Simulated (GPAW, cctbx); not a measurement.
## Bonding in BP as X-rays see it

Question: by how much does bonding change the X-ray structure factors of BP, and what does a routine refinement make of it?

The structure was built from the wurtzite structure type, with a starting volume within about 10 % of a database entry's, and then relaxed; it need not be the stable form. All numbers below are calculated.

**1. Find the equilibrium geometry**

The density hangs on the geometry, so cell and atoms are relaxed first, with the symmetry held. The cutoff is set higher than for the density because stress converges slowly with plane waves.

Settings: GPAW 26.7.0, PBE, 670 eV, 5×5×3 k-points (along the axes of the calculation cell), Fermi–Dirac width 0.05 eV, BFGS to 0.03 eV/Å.

```text
cell
1.0
     3.110132813    0.000000000    0.000000000
    -1.555066407    2.693454026    0.000000000
     0.000000000    0.000000000    5.039086804
B P
2 2
Direct
0.333333333 0.666666667 0.000000000
0.666666667 0.333333333 0.500000000
0.333333333 0.666666667 0.377000000
0.666666667 0.333333333 0.877000000
```

```console
$ OMP_NUM_THREADS=1 mpirun -n 4 gpaw python run.py > gpaw.log
```

```text
BFGS:    0      -25.322628        1.991407
BFGS:    1      -25.415457        1.683934
BFGS:    2      -25.664107        0.233658
BFGS:    3      -25.668471        0.049638
BFGS:    4      -25.668590        0.026962
cell  3.2073 3.2073 5.2997  90.00 90.00 120.00
volume 47.213 A^3, largest force 0.003 eV/A, largest stress 0.37 GPa
```

After 4 steps the volume has changed by +11.8 % and the energy by -0.346 eV; the largest stress left is 0.37 GPa. It took 16 s on 4 cores of Arm Neoverse N1 (shared host), peak memory 0.7 GiB.

Relaxed structure: P6_3mc (no. 186), a = 3.2073 Å, b = 3.2073 Å, c = 5.2997 Å, α = 90.00°, β = 90.00°, γ = 120.00°.

| atom | mult. | x | y | z |
| --- | --- | --- | --- | --- |
| P1 | 2 | 1/3 | 2/3 | 0.3759 |
| B1 | 2 | 1/3 | 2/3 | 0.0011 |

**2. Density and charge transfer**

X-rays see the whole electron density, so the PAW density is rebuilt with its core regions. Subtracting spherical free atoms from the same code cancels the cores and leaves the deformation density Δρ, the part due to bonding.

Settings: PBE, 550 eV, 7×7×4 k-points (along the axes of the calculation cell), Fermi–Dirac width 0.05 eV; primitive cell of 4 atoms.

```console
$ OMP_NUM_THREADS=1 mpirun -n 4 gpaw python run.py > gpaw.log
```

```text
|iter:   1|       0s |  -26.898615 | +0.13 |       |
|iter:   2|       1s |  -26.693442 | -1.83 | -0.71 |
|iter:   3|       1s |  -25.740928 | -1.02 | -0.75 |
...
|iter:   6|       3s |  -25.718254c| -5.03 | -2.52 |
|iter:   7|       3s |  -25.718256c| -6.36 | -3.43 |
|iter:   8|       4s |  -25.718256c| -7.67c| -4.10c|
```

```text
grid (36, 36, 60)  electrons 40.000  moved by bonding 1.130 e
deformation density beyond 0.5 A of the nuclei: max 0.266, min -0.160 e/A^3
atom        x       y       z   Voronoi charge  moment
P 1    0.3333  0.6667  0.3759      0.176       0.00
P 2    0.6667  0.3333  0.8759      0.176       0.00
B 3    0.3333  0.6667  0.0011     -0.176       0.00
B 4    0.6667  0.3333  0.5011     -0.176       0.00
mean inner potential of superposed free atoms 17.013 V
total magnetic moment 0.000 muB
```

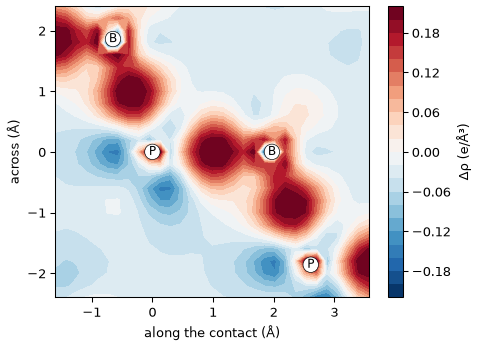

Deformation density in a plane through the shortest contact of the P atom at the origin; red gains electrons, blue loses them.

B gains most (-0.18 e) and P loses most (+0.18 e), which isn't the order of electronegativity: valence and coordination count too, and Voronoi cells cut space at the midplane whatever the atoms' sizes. Such charges fall far short of formal ones, since overlapping free atoms already put density on their neighbours. Along the shortest contact from the P atom at the map's origin, P–B at 1.97 Å, Δρ is +0.27 e/Å³ at the midpoint: a bond charge, the mark of covalency. At the midpoints of other shortest contacts it is +0.01 (P–P, 3.21 Å) and -0.02 (B–B, 3.21 Å) e/Å³. Point values carry grid noise of about 0.01 e/Å³. The run needed 8 iterations, 9.4 s.

**3. From the density to structure factors**

The Fourier components of Δρ, added to those of the free atoms, give the static X-ray structure factors; the Mott–Bethe relation turns them into the Fourier components V of the potential that fast electrons feel.

```text
static structure factors of the conventional cell: F in electrons, V (Mott-Bethe) in volts
   h  k  l      d  |F| table  |F| free   |F| DFT   change   |V| free  |V| DFT  change %
   1  0  0  2.7776    13.734    13.763    14.220    0.458     4.672    4.329     -7.3
   0  0  2  2.6498    21.912    21.959    22.363    0.404     6.660    6.329     -5.0
   1  0  1  2.4602    14.865    14.895    14.819   -0.076     3.556    3.553     -0.1
   1  0  2  1.9173     9.410     9.424     9.475    0.051     2.306    2.282     -1.0
   1  1  0  1.6036    20.762    20.775    20.692   -0.084     4.800    4.821      0.4
   1  0  3  1.4906    16.591    16.591    16.448   -0.143     3.486    3.517      0.9
   2  0  0  1.3888     9.697     9.691     9.285   -0.406     1.930    2.006      3.9
   1  1  2  1.3720    16.143    16.127    15.924   -0.203     2.858    2.899      1.5
   2  0  1  1.3434    11.594    11.575    11.691    0.115     1.644    1.618     -1.6
   0  0  4  1.3249    12.061    12.037    12.061    0.024     1.357    1.359      0.2
   2  0  2  1.2301     7.667     7.653     7.412   -0.241     1.208    1.247      3.3
   1  0  4  1.1958     5.738     5.723     5.729    0.006     0.594    0.593     -0.0
   2  0  3  1.0918    14.268    14.231    14.298    0.067     2.142    2.134     -0.4
   2  1  0  1.0498     8.437     8.415     8.531    0.116     1.240    1.227     -1.0
```

The largest X-ray change is +0.46 e on 100, 3.3 % of |F|. For electrons V goes as (Z − F)/g², so a change of F counts against Z − F, which is small at low angle and wherever the atoms' terms cancel: |V| of 100 moves by -7.3 % (4.67 to 4.33 V) against +3.3 % in |F|. The last three rows change by 0.12 e or less, against 0.46 e at the top: the effect is concentrated at low angle. The tabulated Hartree–Fock atoms differ from the free DFT atoms by up to 0.05 e, so the choice of reference atom matters too.

**4. What a spherical-atom refinement makes of it**

Routine crystallography fits spherical atoms. To see the bias, intensities are simulated from tabulated atoms plus the DFT change ΔF, so that bonding alone can misfit (1996 reflections of the full sphere, merged to the counts below, to 0.45 Å, 0.5 % proportional noise plus counting noise, assumed isotropic U as listed, Δρ smeared by the mean U) and refined with cctbx over different ranges.

```csv
range,data,R1,GooF,U P1 (true 0.0055),U B1 (true 0.0071),largest shift (Å),"Δρ max, min (e/Å³)"
all data,240,0.0056,2.32,0.0055,0.0073,0.0002,"0.17, -0.12"
"low resolution, d > 0.84",47,0.0084,4.96,0.0053,0.0070,0.0003,"0.17, -0.09"
"high order, d < 0.75",179,0.0035,0.95,0.0055,0.0074,0.0002,"0.04, -0.04"
"occupancies free, d > 0.7",71,0.0072,4.07,0.0054,0.0076,0.0004,"0.17, -0.11"
```

With all data GooF is 2.32, so the misfit of spherical atoms stands above the noise; the top residual peak lies 0.94 Å from P and 1.03 Å from B, between them. No U is off by more than 3 s.u. at low resolution. With P1 held at 1 and the scale free, the other occupancies refine to B1 1.010(0.017), within three s.u. of full.

**5. Answer**

Bonding moves 1.13 e in the primitive cell of BP and changes the structure factors of the conventional cell in the table above by at most 0.46 e (100, 3.3 %), and among reflections above 2 % of the strongest by up to 4.2 % (200). The shortest bond, P–B, has Δρ = +0.27 e/Å³ at its midpoint, a covalent bond charge. With all data GooF is 2.32, so the misfit of spherical atoms stands above the noise. Limits: static density, frozen cores, no spin–orbit coupling.

[Outputs are excerpts: Python notices, other lines and further rows are left out; steps that failed or that the build refused (PBEsol, TPSS) are not shown.]

[Logs are printed without paths, hosts, clocks, repeated set-up lines and the standing remarks that a program may print on its own settings, such as how far it seeks lower states.]
